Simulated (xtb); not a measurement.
# C2H9GeNSi (SMILES C1[NH][GeH2][CH2][SiH2]1) at GFN0-xTB

Aim: the vertical singlet–triplet gap of C2H9GeNSi at GFN0-xTB, from 2 runs. 

The results are computed with xtb 6.7.1.

16 further runs of the same task are left out: 16 set aside as unsound or not needed.

### 1 Starting point

C2H9GeNSi: 14 atoms, total charge 0, spin state singlet. As SMILES, `C1[NH][GeH2][CH2][SiH2]1`. Geometry: a GFN2-xTB relaxation, a rough one for these elements and not checked as a minimum. This is one conformer, not always the lowest.

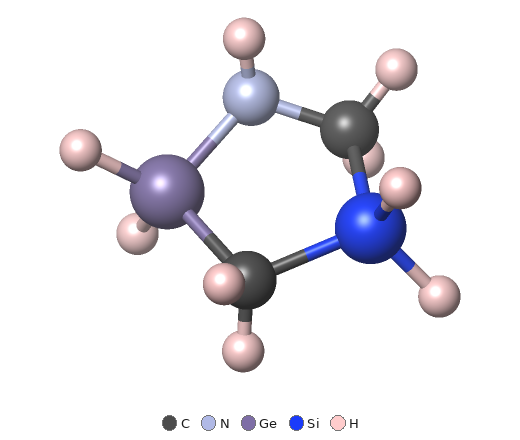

Viewed from a chosen angle; carbon dark grey, nitrogen light blue, germanium purple, silicon blue, hydrogen pink.

### 2 Energy and forces at GFN0-xTB

.CHRG reads:

```
0
```

.UHF reads:

```
0
```

struc.tmol reads:

```
$coord
     -1.667551024154      1.925385256597      1.268365277588  c
      0.988629119359      1.871924904532      2.068815469457  n
      2.598089962442     -1.075707699182      1.241285502222  ge
      0.594753503203     -2.194709023879     -1.740626733393  c
     -2.161714405743      0.122038513128     -1.845827786751  si
     -2.325591455271      3.875677103517      1.186124396644  h
     -2.767314936902      0.995980153984      2.753822292372  h
      1.890349734247      3.467628541427      1.541241729984  h
      2.293636186503     -2.850141632944      3.454816198302  h
      5.384075393455     -0.567295782613      0.915213259418  h
     -0.035243392224     -4.136742767635     -1.512498995628  h
      1.715285506062     -2.121576622856     -3.461222369865  h
     -1.890236350679      1.839553896017     -4.010263398113  h
     -4.617148943037     -1.151995942833     -1.859263739497  h
$end
```

Started as:

```console
$ xtb --json --grad --gfn 0 -- struc.tmol > xtb.out
```

The program printed (excerpt; [...] marks lines left out):

```text
* xtb version 6.7.1
[...]
          :  # basis functions                  50          :
[...]
          :  # electrons                        30          :
[...]
 Zeroth order Hamiltonian       ...        0 min,  0.001 sec ( 10.548%)
[...]
         ::                     SUMMARY                     ::
         :::::::::::::::::::::::::::::::::::::::::::::::::::::
         :: total energy             -16.053575408829 Eh    ::
         :: gradient norm              0.026948075744 Eh/a0 ::
         :: HOMO-LUMO gap              4.929638746599 eV    ::
         ::.................................................::
         :: H0 energy                -16.021290169325 Eh    ::
         :: repulsion energy           0.181852060445 Eh    ::
         :: electrostat energy        -0.196946725863 Eh    ::
         :: -> Gsolv                   0.000000000000 Eh    ::
         ::    -> Gsasa                0.000000000000 Eh    ::
         ::    -> Gshift               0.000000000000 Eh    ::
         :: dispersion energy         -0.004323874967 Eh    ::
         :: short-range corr.         -0.012866699120 Eh    ::
         :: add. restraining           0.000000000000 Eh    ::
         :: total charge              -0.000000000000 e     ::
         :::::::::::::::::::::::::::::::::::::::::::::::::::::
[...]
        15        2.0000           -0.4080212             -11.1028 (HOMO)
        16                         -0.2268603              -6.1732 (LUMO)
[...]
     #   Z          covCN         q      C6AA      α(0)
     1   6 c        3.709    -0.063    24.434     7.147
     2   7 n        2.610    -0.961    48.687    10.446
     3  32 ge       3.861     0.740   171.403    23.341
     4   6 c        3.606    -0.659    42.451     9.510
     5  14 si       3.781     0.521   136.401    21.569
     6   1 h        0.925     0.078     1.999     2.211
     7   1 h        0.924     0.104     1.752     2.070
     8   1 h        0.861     0.357     0.565     1.178
     9   1 h        0.936    -0.100     5.551     3.684
    10   1 h        0.936    -0.121     6.347     3.939
    11   1 h        0.925     0.163     1.309     1.789
    12   1 h        0.925     0.164     1.303     1.785
    13   1 h        0.917    -0.107     5.820     3.773
    14   1 h        0.918    -0.115     6.140     3.875
[...]
     #   Z sym  total        # sym  WBO       # sym  WBO       # sym  WBO
 ---------------------------------------------------------------------------
     1   6 c    3.854 --     2 n    0.966     6 h    0.959     7 h    0.947
                             5 si   0.917
     2   7 n    2.980 --     1 c    0.966     8 h    0.953     3 ge   0.929
     3  32 ge   3.819 --     4 c    0.953     2 n    0.929    10 h    0.883
                             9 h    0.878
     4   6 c    3.888 --     3 ge   0.953    11 h    0.928    12 h    0.927
                             5 si   0.923
     5  14 si   3.814 --     4 c    0.923     1 c    0.917    14 h    0.886
                            13 h    0.880
     6   1 h    0.989 --     1 c    0.959
     7   1 h    0.994 --     1 c    0.947
     8   1 h    0.967 --     2 n    0.953
     9   1 h    0.972 --     3 ge   0.878
[...]
          | TOTAL ENERGY              -16.053575408829 Eh   |
          | GRADIENT NORM               0.026948075744 Eh/α |
          | HOMO-LUMO GAP               4.929638746599 eV   |
           -------------------------------------------------
[...]
```

Standard error:

```text
normal termination of xtb
```

Wall time 0.051 s (1 thread of Intel Xeon Platinum 8259CL at 2.50GHz (Skylake/Cascade Lake), shared host).

### 3 The triplet, same level

coord reads:

```
$coord
     -1.667551024154      1.925385256597      1.268365277588  c
      0.988629119359      1.871924904532      2.068815469457  n
      2.598089962442     -1.075707699182      1.241285502222  ge
      0.594753503203     -2.194709023879     -1.740626733393  c
     -2.161714405743      0.122038513128     -1.845827786751  si
     -2.325591455271      3.875677103517      1.186124396644  h
     -2.767314936902      0.995980153984      2.753822292372  h
      1.890349734247      3.467628541427      1.541241729984  h
      2.293636186503     -2.850141632944      3.454816198302  h
      5.384075393455     -0.567295782613      0.915213259418  h
     -0.035243392224     -4.136742767635     -1.512498995628  h
      1.715285506062     -2.121576622856     -3.461222369865  h
     -1.890236350679      1.839553896017     -4.010263398113  h
     -4.617148943037     -1.151995942833     -1.859263739497  h
$end
```

Started as:

```console
$ xtb coord --grad --gfn 0 -u 2 --json -P 1 | tee xtb.out
```

The program printed (excerpt; [...] marks lines left out):

```text
* xtb version 6.7.1
[...]
          :  # basis functions                  50          :
[...]
          :  # electrons                        30          :
[...]
 Zeroth order Hamiltonian       ...        0 min,  0.001 sec (  9.815%)
[...]
         ::                     SUMMARY                     ::
         :::::::::::::::::::::::::::::::::::::::::::::::::::::
         :: total energy             -15.872430463861 Eh    ::
         :: gradient norm              0.136388978748 Eh/a0 ::
         :: HOMO-LUMO gap              0.247039606305 eV    ::
         ::.................................................::
         :: H0 energy                -15.840145224357 Eh    ::
         :: repulsion energy           0.181852060445 Eh    ::
         :: electrostat energy        -0.196946725863 Eh    ::
         :: -> Gsolv                   0.000000000000 Eh    ::
         ::    -> Gsasa                0.000000000000 Eh    ::
         ::    -> Gshift               0.000000000000 Eh    ::
         :: dispersion energy         -0.004323874967 Eh    ::
         :: short-range corr.         -0.012866699120 Eh    ::
         :: add. restraining           0.000000000000 Eh    ::
         :: total charge              -0.000000000000 e     ::
         :::::::::::::::::::::::::::::::::::::::::::::::::::::
[...]
        16        0.9916           -0.2268603              -6.1732 (HOMO)
        17        0.0083           -0.2177818              -5.9261 (LUMO)
[...]
          | TOTAL ENERGY              -15.872430463861 Eh   |
          | GRADIENT NORM               0.136388978748 Eh/α |
          | HOMO-LUMO GAP               0.247039606305 eV   |
           -------------------------------------------------
[...]
```

Standard error:

```text
normal termination of xtb
```

It took 0.051 s on 1 thread of Intel Xeon Platinum 8259CL at 2.50GHz (Skylake/Cascade Lake), shared host.

### 4 What came out

Level: GFN0-xTB.

```
                                        quantity          value
                           singlet: total energy   -16.05358 Eh
                          singlet: dipole moment         1.73 D
                            singlet: HOMO energy      -11.10 eV
                            singlet: LUMO energy       -6.17 eV
                          singlet: HOMO–LUMO gap        4.93 eV
                      singlet: dispersion energy  -11.35 kJ/mol
               singlet: largest force on an atom     0.895 eV/Å
         singlet: mean polarisability (D4 model)     96.3 bohr³
                           triplet: total energy   -15.87243 Eh
                          triplet: dipole moment         6.25 D
            triplet: HOMO energy (partly filled)       -6.17 eV
                            triplet: LUMO energy       -5.93 eV
                      triplet: dispersion energy  -11.35 kJ/mol
               triplet: largest force on an atom     4.418 eV/Å
         triplet: mean polarisability (D4 model)     96.3 bohr³
vertical energy of the triplet above the singlet       4.929 eV
```

In words: The method runs without spin polarisation, so open shells lack the exchange term that lowers high spin: such gaps come out too high and can have the wrong sign. The largest force (singlet) is 0.90 eV/Å: the shape isn't a stationary point for this species at this level. At this shape the triplet lies 4.93 eV (476 kJ/mol) above the singlet.
